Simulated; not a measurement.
# GeH$_{4}$: molecular dynamics (part 1 of 4)

GeH$_{4}$, computed with RKS r2SCAN-D4/def2-SVP.

It belongs to a series of runs on one base structure; here: dynamics from the start. Figures and captions count atoms from 1; the log counts them from 0 in places.

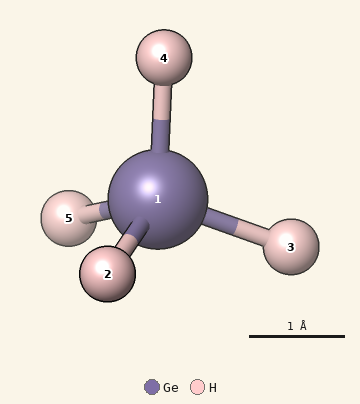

*The starting structure (ball-and-stick view, seen at a tilt; atoms are numbered from 1 in the order of the input). Sticks mark near contacts.*

Bond lengths as drawn: Ge–H 1.53 Å.

The input
```yaml
crystal:
  periodic: [false, false, false]
  atoms:
    - { symbol: Ge, position_ang: [0.000347, 0.0, 0.000283] }
    - { symbol: H, position_ang: [0.0001, 0.0, 1.533152] }
    - { symbol: H, position_ang: [1.445615, 0.0, -0.510506] }
    - { symbol: H, position_ang: [-0.722231, 1.251553, -0.510764] }
    - { symbol: H, position_ang: [-0.722231, -1.251553, -0.510764] }
basis:
  gaussian: { orbitals: def2-SVP }
hamiltonian:
  xc: r2scan
  dispersion: d4
md:
  timestep: 0.25
  n_steps: 500
  ensemble: nve_milne
  temperature: 2000.0
  initial_velocities: maxwell_boltzmann
  seed: 436712
```

Machine: 1 thread of Arm Neoverse V2, 24 GiB of memory available, shared host.

Command:
```bash
dft run input.yaml --threads 1 --pin off --max-ram 2048MiB --backend cpu --events-out ev --progress --plain --runs-dir out
```

The program's output
```
Engine: dft, aarch64-unknown-linux-gnu
Functional definition: r2SCAN
  parameter k0 = 0.174
  parameter k1 = 0.065
  parameter a1 = 4.9479
  exchange = r2scan_x(k0 = k0, k1 = k1, a1 = a1)
  correlation = r2scan_c
583 factors; their error is unknown
mean field evaluation 1: about -56575.2276 eV, gradient 1.6e1 eV
mean field evaluation 2: about -56575.4513 eV, gradient 1.5e1 eV
mean field evaluation 4: about -56575.6166 eV, gradient 3.1e-1 eV
mean field evaluation 8: about -56575.5825 eV, gradient 1.1e-4 eV
mean field -56575.58248050 eV, -2079.1143078512 hartree, gradient 1.9e-5 eV, S^2 0.000000; 0 other end points of the search recorded, 0 dependent functions left out
the calculation of the forces begins
reference -56575.58248871 eV, -2079.1143081530 hartree; 18, 18 occupied and 34, 34 virtual orbitals, 583 factors
md step     0: t =     0.00 fs  T =  2000.0 K  F+E_penalty+E_count = -56575.59205870 eV  E_kin = 0.775560 eV  conserved = -56574.81649870 eV  (22 SCF iters)
these checks for a lower state are left out or cut short: starts, cluster_reference, orbital_swaps, neighbouring_geometries, increment
583 factors; their error is unknown
mean field evaluation 16: about -56575.5780 eV, gradient 1.3e-5 eV
mean field -56575.57796248 eV, -2079.1141418172 hartree, gradient 2.2e-5 eV, S^2 0.000000; 0 other end points of the search recorded, 0 dependent functions left out
the calculation of the forces begins
reference -56575.57797069 eV, -2079.1141421187 hartree; 18, 18 occupied and 34, 34 virtual orbitals, 583 factors
md step     1: t =     0.25 fs  T =  1988.3 K  F+E_penalty+E_count = -56575.58753905 eV  E_kin = 0.771008 eV  conserved = -56574.81653131 eV  (21 SCF iters)
[... from here on the SCF iterations and repeated set-up lines of each step are left out, up to the last step ...]
md step     2: t =     0.50 fs  T =  1953.1 K  F+E_penalty+E_count = -56575.57383492 eV  E_kin = 0.757359 eV  conserved = -56574.81647637 eV  (20 SCF iters)
md step     3: t =     0.75 fs  T =  1894.1 K  F+E_penalty+E_count = -56575.55099067 eV  E_kin = 0.734509 eV  conserved = -56574.81648212 eV  (23 SCF iters)
md step     4: t =     1.00 fs  T =  1812.9 K  F+E_penalty+E_count = -56575.51950282 eV  E_kin = 0.703024 eV  conserved = -56574.81647850 eV  (23 SCF iters)
md step     5: t =     1.25 fs  T =  1712.0 K  F+E_penalty+E_count = -56575.48037626 eV  E_kin = 0.663899 eV  conserved = -56574.81647764 eV  (23 SCF iters)
md step     6: t =     1.50 fs  T =  1595.4 K  F+E_penalty+E_count = -56575.43514556 eV  E_kin = 0.618662 eV  conserved = -56574.81648310 eV  (23 SCF iters)
md step     7: t =     1.75 fs  T =  1468.3 K  F+E_penalty+E_count = -56575.38584249 eV  E_kin = 0.569363 eV  conserved = -56574.81647984 eV  (22 SCF iters)
md step     8: t =     2.00 fs  T =  1336.9 K  F+E_penalty+E_count = -56575.33490215 eV  E_kin = 0.518423 eV  conserved = -56574.81647933 eV  (22 SCF iters)
md step     9: t =     2.25 fs  T =  1208.2 K  F+E_penalty+E_count = -56575.28500927 eV  E_kin = 0.468525 eV  conserved = -56574.81648397 eV  (22 SCF iters)
md step    10: t =     2.50 fs  T =  1089.3 K  F+E_penalty+E_count = -56575.23888309 eV  E_kin = 0.422401 eV  conserved = -56574.81648168 eV  (23 SCF iters)
md step    11: t =     2.75 fs  T =   986.5 K  F+E_penalty+E_count = -56575.19902954 eV  E_kin = 0.382548 eV  conserved = -56574.81648155 eV  (23 SCF iters)
md step    12: t =     3.00 fs  T =   905.2 K  F+E_penalty+E_count = -56575.16748675 eV  E_kin = 0.351003 eV  conserved = -56574.81648417 eV  (23 SCF iters)
md step    13: t =     3.25 fs  T =   848.7 K  F+E_penalty+E_count = -56575.14560682 eV  E_kin = 0.329124 eV  conserved = -56574.81648287 eV  (23 SCF iters)
md step    14: t =     3.50 fs  T =   818.6 K  F+E_penalty+E_count = -56575.13391845 eV  E_kin = 0.317436 eV  conserved = -56574.81648274 eV  (22 SCF iters)
md step    15: t =     3.75 fs  T =   813.9 K  F+E_penalty+E_count = -56575.13208629 eV  E_kin = 0.315604 eV  conserved = -56574.81648277 eV  (22 SCF iters)
md step    16: t =     4.00 fs  T =   831.6 K  F+E_penalty+E_count = -56575.13897630 eV  E_kin = 0.322494 eV  conserved = -56574.81648233 eV  (21 SCF iters)
md step    17: t =     4.25 fs  T =   867.3 K  F+E_penalty+E_count = -56575.15282064 eV  E_kin = 0.336338 eV  conserved = -56574.81648305 eV  (22 SCF iters)
md step    18: t =     4.50 fs  T =   915.4 K  F+E_penalty+E_count = -56575.17143656 eV  E_kin = 0.354956 eV  conserved = -56574.81648087 eV  (22 SCF iters)
md step    19: t =     4.75 fs  T =   969.6 K  F+E_penalty+E_count = -56575.19247600 eV  E_kin = 0.375994 eV  conserved = -56574.81648160 eV  (23 SCF iters)
md step    20: t =     5.00 fs  T =  1024.2 K  F+E_penalty+E_count = -56575.21365527 eV  E_kin = 0.397174 eV  conserved = -56574.81648089 eV  (22 SCF iters)
md step    21: t =     5.25 fs  T =  1074.0 K  F+E_penalty+E_count = -56575.23294440 eV  E_kin = 0.416467 eV  conserved = -56574.81647720 eV  (22 SCF iters)
md step    22: t =     5.50 fs  T =  1114.6 K  F+E_penalty+E_count = -56575.24868719 eV  E_kin = 0.432208 eV  conserved = -56574.81647928 eV  (22 SCF iters)
md step    23: t =     5.75 fs  T =  1142.9 K  F+E_penalty+E_count = -56575.25967059 eV  E_kin = 0.443191 eV  conserved = -56574.81647995 eV  (22 SCF iters)
md step    24: t =     6.00 fs  T =  1157.0 K  F+E_penalty+E_count = -56575.26513496 eV  E_kin = 0.448659 eV  conserved = -56574.81647569 eV  (21 SCF iters)
md step    25: t =     6.25 fs  T =  1156.0 K  F+E_penalty+E_count = -56575.26473813 eV  E_kin = 0.448259 eV  conserved = -56574.81647864 eV  (22 SCF iters)
md step    26: t =     6.50 fs  T =  1139.9 K  F+E_penalty+E_count = -56575.25849700 eV  E_kin = 0.442017 eV  conserved = -56574.81647990 eV  (22 SCF iters)
md step    27: t =     6.75 fs  T =  1109.5 K  F+E_penalty+E_count = -56575.24671398 eV  E_kin = 0.430238 eV  conserved = -56574.81647557 eV  (21 SCF iters)
md step    28: t =     7.00 fs  T =  1066.1 K  F+E_penalty+E_count = -56575.22990340 eV  E_kin = 0.413425 eV  conserved = -56574.81647888 eV  (21 SCF iters)
md step    29: t =     7.25 fs  T =  1011.5 K  F+E_penalty+E_count = -56575.20872337 eV  E_kin = 0.392243 eV  conserved = -56574.81647999 eV  (22 SCF iters)
md step    30: t =     7.50 fs  T =   947.5 K  F+E_penalty+E_count = -56575.18391609 eV  E_kin = 0.367440 eV  conserved = -56574.81647626 eV  (22 SCF iters)
md step    31: t =     7.75 fs  T =   876.2 K  F+E_penalty+E_count = -56575.15625890 eV  E_kin = 0.339779 eV  conserved = -56574.81647988 eV  (23 SCF iters)
md step    32: t =     8.00 fs  T =   799.6 K  F+E_penalty+E_count = -56575.12653429 eV  E_kin = 0.310053 eV  conserved = -56574.81648082 eV  (22 SCF iters)
md step    33: t =     8.25 fs  T =   719.6 K  F+E_penalty+E_count = -56575.09550390 eV  E_kin = 0.279027 eV  conserved = -56574.81647679 eV  (22 SCF iters)
md step    34: t =     8.50 fs  T =   638.0 K  F+E_penalty+E_count = -56575.06389426 eV  E_kin = 0.247414 eV  conserved = -56574.81647990 eV  (22 SCF iters)
md step    35: t =     8.75 fs  T =   556.8 K  F+E_penalty+E_count = -56575.03238981 eV  E_kin = 0.215909 eV  conserved = -56574.81648057 eV  (22 SCF iters)
md step    36: t =     9.00 fs  T =   477.5 K  F+E_penalty+E_count = -56575.00163078 eV  E_kin = 0.185154 eV  conserved = -56574.81647697 eV  (22 SCF iters)
md step    37: t =     9.25 fs  T =   401.6 K  F+E_penalty+E_count = -56574.97221578 eV  E_kin = 0.155736 eV  conserved = -56574.81647974 eV  (24 SCF iters)
md step    38: t =     9.50 fs  T =   330.7 K  F+E_penalty+E_count = -56574.94470378 eV  E_kin = 0.128223 eV  conserved = -56574.81648049 eV  (24 SCF iters)
md step    39: t =     9.75 fs  T =   266.0 K  F+E_penalty+E_count = -56574.91961807 eV  E_kin = 0.103140 eV  conserved = -56574.81647789 eV  (24 SCF iters)
md step    40: t =    10.00 fs  T =   208.8 K  F+E_penalty+E_count = -56574.89744954 eV  E_kin = 0.080970 eV  conserved = -56574.81648002 eV  (23 SCF iters)
md step    41: t =    10.25 fs  T =   160.3 K  F+E_penalty+E_count = -56574.87865671 eV  E_kin = 0.062176 eV  conserved = -56574.81648048 eV  (24 SCF iters)
md step    42: t =    10.50 fs  T =   121.7 K  F+E_penalty+E_count = -56574.86366382 eV  E_kin = 0.047185 eV  conserved = -56574.81647867 eV  (24 SCF iters)
md step    43: t =    10.75 fs  T =    93.8 K  F+E_penalty+E_count = -56574.85285789 eV  E_kin = 0.036378 eV  conserved = -56574.81648006 eV  (24 SCF iters)
md step    44: t =    11.00 fs  T =    77.6 K  F+E_penalty+E_count = -56574.84657981 eV  E_kin = 0.030099 eV  conserved = -56574.81648031 eV  (20 SCF iters)
md step    45: t =    11.25 fs  T =    73.8 K  F+E_penalty+E_count = -56574.84511518 eV  E_kin = 0.028636 eV  conserved = -56574.81647947 eV  (20 SCF iters)
md step    46: t =    11.50 fs  T =    83.0 K  F+E_penalty+E_count = -56574.84868406 eV  E_kin = 0.032204 eV  conserved = -56574.81647996 eV  (20 SCF iters)
md step    47: t =    11.75 fs  T =   105.6 K  F+E_penalty+E_count = -56574.85742680 eV  E_kin = 0.040947 eV  conserved = -56574.81648022 eV  (20 SCF iters)
md step    48: t =    12.00 fs  T =   141.6 K  F+E_penalty+E_count = -56574.87139099 eV  E_kin = 0.054911 eV  conserved = -56574.81648034 eV  (20 SCF iters)
md step    49: t =    12.25 fs  T =   190.9 K  F+E_penalty+E_count = -56574.89052315 eV  E_kin = 0.074043 eV  conserved = -56574.81647991 eV  (20 SCF iters)
md step    50: t =    12.50 fs  T =   253.2 K  F+E_penalty+E_count = -56574.91465647 eV  E_kin = 0.098177 eV  conserved = -56574.81647963 eV  (24 SCF iters)
md step    51: t =    12.75 fs  T =   327.6 K  F+E_penalty+E_count = -56574.94350566 eV  E_kin = 0.127025 eV  conserved = -56574.81648081 eV  (23 SCF iters)
md step    52: t =    13.00 fs  T =   413.1 K  F+E_penalty+E_count = -56574.97666557 eV  E_kin = 0.160186 eV  conserved = -56574.81647935 eV  (23 SCF iters)
md step    53: t =    13.25 fs  T =   508.4 K  F+E_penalty+E_count = -56575.01361097 eV  E_kin = 0.197132 eV  conserved = -56574.81647866 eV  (23 SCF iters)
md step    54: t =    13.50 fs  T =   611.7 K  F+E_penalty+E_count = -56575.05370240 eV  E_kin = 0.237222 eV  conserved = -56574.81648076 eV  (23 SCF iters)
md step    55: t =    13.75 fs  T =   721.3 K  F+E_penalty+E_count = -56575.09619482 eV  E_kin = 0.279716 eV  conserved = -56574.81647859 eV  (23 SCF iters)
md step    56: t =    14.00 fs  T =   834.9 K  F+E_penalty+E_count = -56575.14024823 eV  E_kin = 0.323770 eV  conserved = -56574.81647810 eV  (23 SCF iters)
md step    57: t =    14.25 fs  T =   950.2 K  F+E_penalty+E_count = -56575.18494085 eV  E_kin = 0.368460 eV  conserved = -56574.81648126 eV  (22 SCF iters)
md step    58: t =    14.50 fs  T =  1064.5 K  F+E_penalty+E_count = -56575.22928599 eV  E_kin = 0.412807 eV  conserved = -56574.81647861 eV  (23 SCF iters)
md step    59: t =    14.75 fs  T =  1175.3 K  F+E_penalty+E_count = -56575.27224769 eV  E_kin = 0.455770 eV  conserved = -56574.81647775 eV  (22 SCF iters)
md step    60: t =    15.00 fs  T =  1279.8 K  F+E_penalty+E_count = -56575.31276194 eV  E_kin = 0.496281 eV  conserved = -56574.81648134 eV  (23 SCF iters)
md step    61: t =    15.25 fs  T =  1375.2 K  F+E_penalty+E_count = -56575.34976127 eV  E_kin = 0.533283 eV  conserved = -56574.81647819 eV  (23 SCF iters)
md step    62: t =    15.50 fs  T =  1458.9 K  F+E_penalty+E_count = -56575.38220100 eV  E_kin = 0.565725 eV  conserved = -56574.81647638 eV  (22 SCF iters)
md step    63: t =    15.75 fs  T =  1528.2 K  F+E_penalty+E_count = -56575.40909977 eV  E_kin = 0.592619 eV  conserved = -56574.81648081 eV  (22 SCF iters)
md step    64: t =    16.00 fs  T =  1581.1 K  F+E_penalty+E_count = -56575.42957704 eV  E_kin = 0.613100 eV  conserved = -56574.81647713 eV  (23 SCF iters)
md step    65: t =    16.25 fs  T =  1615.4 K  F+E_penalty+E_count = -56575.44291036 eV  E_kin = 0.626434 eV  conserved = -56574.81647653 eV  (22 SCF iters)
md step    66: t =    16.50 fs  T =  1630.1 K  F+E_penalty+E_count = -56575.44859771 eV  E_kin = 0.632117 eV  conserved = -56574.81648096 eV  (23 SCF iters)
md step    67: t =    16.75 fs  T =  1624.5 K  F+E_penalty+E_count = -56575.44642549 eV  E_kin = 0.629948 eV  conserved = -56574.81647745 eV  (23 SCF iters)
md step    68: t =    17.00 fs  T =  1599.0 K  F+E_penalty+E_count = -56575.43653763 eV  E_kin = 0.620060 eV  conserved = -56574.81647718 eV  (23 SCF iters)
md step    69: t =    17.25 fs  T =  1555.0 K  F+E_penalty+E_count = -56575.41949737 eV  E_kin = 0.603016 eV  conserved = -56574.81648171 eV  (22 SCF iters)
md step    70: t =    17.50 fs  T =  1495.3 K  F+E_penalty+E_count = -56575.39633031 eV  E_kin = 0.579851 eV  conserved = -56574.81647898 eV  (23 SCF iters)
md step    71: t =    17.75 fs  T =  1423.6 K  F+E_penalty+E_count = -56575.36853573 eV  E_kin = 0.552057 eV  conserved = -56574.81647889 eV  (23 SCF iters)
md step    72: t =    18.00 fs  T =  1345.0 K  F+E_penalty+E_count = -56575.33804662 eV  E_kin = 0.521564 eV  conserved = -56574.81648231 eV  (23 SCF iters)
md step    73: t =    18.25 fs  T =  1265.3 K  F+E_penalty+E_count = -56575.30713135 eV  E_kin = 0.490651 eV  conserved = -56574.81648060 eV  (23 SCF iters)
md step    74: t =    18.50 fs  T =  1190.8 K  F+E_penalty+E_count = -56575.27824068 eV  E_kin = 0.461760 eV  conserved = -56574.81648083 eV  (23 SCF iters)
md step    75: t =    18.75 fs  T =  1127.7 K  F+E_penalty+E_count = -56575.25380012 eV  E_kin = 0.437317 eV  conserved = -56574.81648282 eV  (22 SCF iters)
md step    76: t =    19.00 fs  T =  1081.8 K  F+E_penalty+E_count = -56575.23597098 eV  E_kin = 0.419488 eV  conserved = -56574.81648328 eV  (22 SCF iters)
md step    77: t =    19.25 fs  T =  1057.1 K  F+E_penalty+E_count = -56575.22641503 eV  E_kin = 0.409932 eV  conserved = -56574.81648347 eV  (23 SCF iters)
md step    78: t =    19.50 fs  T =  1056.3 K  F+E_penalty+E_count = -56575.22610492 eV  E_kin = 0.409622 eV  conserved = -56574.81648325 eV  (23 SCF iters)
md step    79: t =    19.75 fs  T =  1079.8 K  F+E_penalty+E_count = -56575.23520113 eV  E_kin = 0.418717 eV  conserved = -56574.81648404 eV  (23 SCF iters)
md step    80: t =    20.00 fs  T =  1125.8 K  F+E_penalty+E_count = -56575.25303868 eV  E_kin = 0.436555 eV  conserved = -56574.81648390 eV  (22 SCF iters)
md step    81: t =    20.25 fs  T =  1190.7 K  F+E_penalty+E_count = -56575.27821008 eV  E_kin = 0.461729 eV  conserved = -56574.81648126 eV  (22 SCF iters)
md step    82: t =    20.50 fs  T =  1269.4 K  F+E_penalty+E_count = -56575.30873469 eV  E_kin = 0.492252 eV  conserved = -56574.81648316 eV  (23 SCF iters)
md step    83: t =    20.75 fs  T =  1355.9 K  F+E_penalty+E_count = -56575.34228874 eV  E_kin = 0.525806 eV  conserved = -56574.81648281 eV  (23 SCF iters)
md step    84: t =    21.00 fs  T =  1444.0 K  F+E_penalty+E_count = -56575.37644589 eV  E_kin = 0.559967 eV  conserved = -56574.81647840 eV  (22 SCF iters)
md step    85: t =    21.25 fs  T =  1527.7 K  F+E_penalty+E_count = -56575.40889745 eV  E_kin = 0.592416 eV  conserved = -56574.81648171 eV  (23 SCF iters)
md step    86: t =    21.50 fs  T =  1601.8 K  F+E_penalty+E_count = -56575.43762857 eV  E_kin = 0.621147 eV  conserved = -56574.81648149 eV  (22 SCF iters)
md step    87: t =    21.75 fs  T =  1662.2 K  F+E_penalty+E_count = -56575.46103300 eV  E_kin = 0.644557 eV  conserved = -56574.81647630 eV  (22 SCF iters)
md step    88: t =    22.00 fs  T =  1705.8 K  F+E_penalty+E_count = -56575.47796646 eV  E_kin = 0.661486 eV  conserved = -56574.81648059 eV  (22 SCF iters)
md step    89: t =    22.25 fs  T =  1731.1 K  F+E_penalty+E_count = -56575.48774952 eV  E_kin = 0.671270 eV  conserved = -56574.81647976 eV  (23 SCF iters)
md step    90: t =    22.50 fs  T =  1737.2 K  F+E_penalty+E_count = -56575.49012762 eV  E_kin = 0.673653 eV  conserved = -56574.81647438 eV  (23 SCF iters)
md step    91: t =    22.75 fs  T =  1724.5 K  F+E_penalty+E_count = -56575.48520206 eV  E_kin = 0.668723 eV  conserved = -56574.81647950 eV  (23 SCF iters)
md step    92: t =    23.00 fs  T =  1693.9 K  F+E_penalty+E_count = -56575.47335932 eV  E_kin = 0.656879 eV  conserved = -56574.81647993 eV  (23 SCF iters)
md step    93: t =    23.25 fs  T =  1647.1 K  F+E_penalty+E_count = -56575.45519493 eV  E_kin = 0.638720 eV  conserved = -56574.81647450 eV  (23 SCF iters)
md step    94: t =    23.50 fs  T =  1585.9 K  F+E_penalty+E_count = -56575.43144521 eV  E_kin = 0.614966 eV  conserved = -56574.81647947 eV  (22 SCF iters)
md step    95: t =    23.75 fs  T =  1512.3 K  F+E_penalty+E_count = -56575.40292804 eV  E_kin = 0.586447 eV  conserved = -56574.81648070 eV  (23 SCF iters)
md step    96: t =    24.00 fs  T =  1428.7 K  F+E_penalty+E_count = -56575.37049452 eV  E_kin = 0.554019 eV  conserved = -56574.81647599 eV  (23 SCF iters)
md step    97: t =    24.25 fs  T =  1337.2 K  F+E_penalty+E_count = -56575.33500232 eV  E_kin = 0.518522 eV  conserved = -56574.81648033 eV  (23 SCF iters)
md step    98: t =    24.50 fs  T =  1239.9 K  F+E_penalty+E_count = -56575.29728948 eV  E_kin = 0.480809 eV  conserved = -56574.81648089 eV  (23 SCF iters)
md step    99: t =    24.75 fs  T =  1139.0 K  F+E_penalty+E_count = -56575.25816076 eV  E_kin = 0.441684 eV  conserved = -56574.81647653 eV  (23 SCF iters)
md step   100: t =    25.00 fs  T =  1036.4 K  F+E_penalty+E_count = -56575.21838313 eV  E_kin = 0.401903 eV  conserved = -56574.81648023 eV  (23 SCF iters)
md step   101: t =    25.25 fs  T =   934.0 K  F+E_penalty+E_count = -56575.17868121 eV  E_kin = 0.362201 eV  conserved = -56574.81648045 eV  (23 SCF iters)
md step   102: t =    25.50 fs  T =   833.6 K  F+E_penalty+E_count = -56575.13973888 eV  E_kin = 0.323262 eV  conserved = -56574.81647699 eV  (23 SCF iters)
md step   103: t =    25.75 fs  T =   736.8 K  F+E_penalty+E_count = -56575.10220189 eV  E_kin = 0.285722 eV  conserved = -56574.81647995 eV  (23 SCF iters)
md step   104: t =    26.00 fs  T =   645.2 K  F+E_penalty+E_count = -56575.06667709 eV  E_kin = 0.250197 eV  conserved = -56574.81648027 eV  (23 SCF iters)
md step   105: t =    26.25 fs  T =   560.3 K  F+E_penalty+E_count = -56575.03373286 eV  E_kin = 0.217255 eV  conserved = -56574.81647793 eV  (24 SCF iters)
md step   106: t =    26.50 fs  T =   483.3 K  F+E_penalty+E_count = -56575.00389853 eV  E_kin = 0.187419 eV  conserved = -56574.81647987 eV  (24 SCF iters)
md step   107: t =    26.75 fs  T =   415.6 K  F+E_penalty+E_count = -56574.97765741 eV  E_kin = 0.161177 eV  conserved = -56574.81648017 eV  (24 SCF iters)
md step   108: t =    27.00 fs  T =   358.4 K  F+E_penalty+E_count = -56574.95543999 eV  E_kin = 0.138961 eV  conserved = -56574.81647881 eV  (24 SCF iters)
md step   109: t =    27.25 fs  T =   312.4 K  F+E_penalty+E_count = -56574.93761783 eV  E_kin = 0.121138 eV  conserved = -56574.81647965 eV  (23 SCF iters)
md step   110: t =    27.50 fs  T =   278.5 K  F+E_penalty+E_count = -56574.92448908 eV  E_kin = 0.108009 eV  conserved = -56574.81647965 eV  (24 SCF iters)
md step   111: t =    27.75 fs  T =   257.3 K  F+E_penalty+E_count = -56574.91626925 eV  E_kin = 0.099789 eV  conserved = -56574.81647982 eV  (24 SCF iters)
md step   112: t =    28.00 fs  T =   249.1 K  F+E_penalty+E_count = -56574.91308030 eV  E_kin = 0.096601 eV  conserved = -56574.81647949 eV  (24 SCF iters)
md step   113: t =    28.25 fs  T =   253.9 K  F+E_penalty+E_count = -56574.91493929 eV  E_kin = 0.098460 eV  conserved = -56574.81647920 eV  (24 SCF iters)
md step   114: t =    28.50 fs  T =   271.5 K  F+E_penalty+E_count = -56574.92175095 eV  E_kin = 0.105271 eV  conserved = -56574.81648034 eV  (23 SCF iters)
md step   115: t =    28.75 fs  T =   301.3 K  F+E_penalty+E_count = -56574.93330219 eV  E_kin = 0.116823 eV  conserved = -56574.81647890 eV  (24 SCF iters)
md step   116: t =    29.00 fs  T =   342.4 K  F+E_penalty+E_count = -56574.94925708 eV  E_kin = 0.132779 eV  conserved = -56574.81647857 eV  (23 SCF iters)
md step   117: t =    29.25 fs  T =   393.7 K  F+E_penalty+E_count = -56574.96915807 eV  E_kin = 0.152677 eV  conserved = -56574.81648091 eV  (23 SCF iters)
md step   118: t =    29.50 fs  T =   453.7 K  F+E_penalty+E_count = -56574.99242881 eV  E_kin = 0.175950 eV  conserved = -56574.81647847 eV  (23 SCF iters)
md step   119: t =    29.75 fs  T =   520.7 K  F+E_penalty+E_count = -56575.01837756 eV  E_kin = 0.201899 eV  conserved = -56574.81647826 eV  (23 SCF iters)
md step   120: t =    30.00 fs  T =   592.4 K  F+E_penalty+E_count = -56575.04620588 eV  E_kin = 0.229724 eV  conserved = -56574.81648168 eV  (22 SCF iters)
md step   121: t =    30.25 fs  T =   666.7 K  F+E_penalty+E_count = -56575.07501928 eV  E_kin = 0.258541 eV  conserved = -56574.81647810 eV  (22 SCF iters)
md step   122: t =    30.50 fs  T =   741.0 K  F+E_penalty+E_count = -56575.10383941 eV  E_kin = 0.287361 eV  conserved = -56574.81647797 eV  (22 SCF iters)
```

Timing: the r2SCAN-D4/def2-SVP dynamics run behind this (5 atoms in its input) needed 9.8 min (wall time) on one thread of Arm Neoverse V2. The machine was shared, so the time is rough. The program was a development build.
